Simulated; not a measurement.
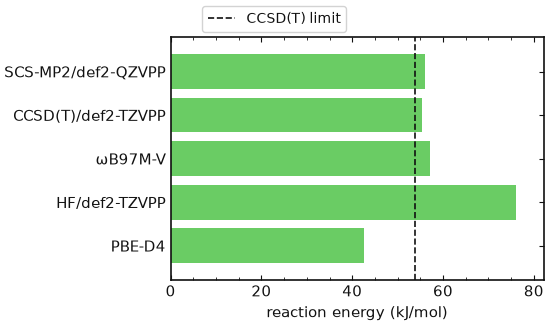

Electronic reaction energy of BSiH₄OCl ([SiH3]OBCl) + CH₄S (CS) → CH₄BClS (CSBCl) + SiH₄O (O[SiH3]) (SMILES in brackets) at several levels (functionals in def2-TZVPP unless a basis is named), isolated molecules at PBE0-D4 triple-zeta geometries, minima by their frequencies, no zero-point or thermal terms. The line is frozen-core CCSD(T) at the basis limit (MP2 extrapolated from triple and quadruple zeta, plus CCSD(T) less MP2 in a smaller set). The distance of SCS-MP2/def2-QZVPP and CCSD(T)/def2-TZVPP to the limit includes basis error.

> What do zero-point energy and temperature add?

Zero-point change 2.8 kJ/mol; at 298.15 K and 1 bar the CCSD(T) limit plus thermal terms gives an enthalpy of reaction of 57.2 and a free energy of 56.3 kJ/mol (harmonic PBE0-D4 modes, ideal gas).

> What range do the values span, the line included?

From 42.5 kJ/mol (PBE-D4) to 76.1 kJ/mol (HF/def2-TZVPP).

Caveats: one conformer of each flexible molecule.
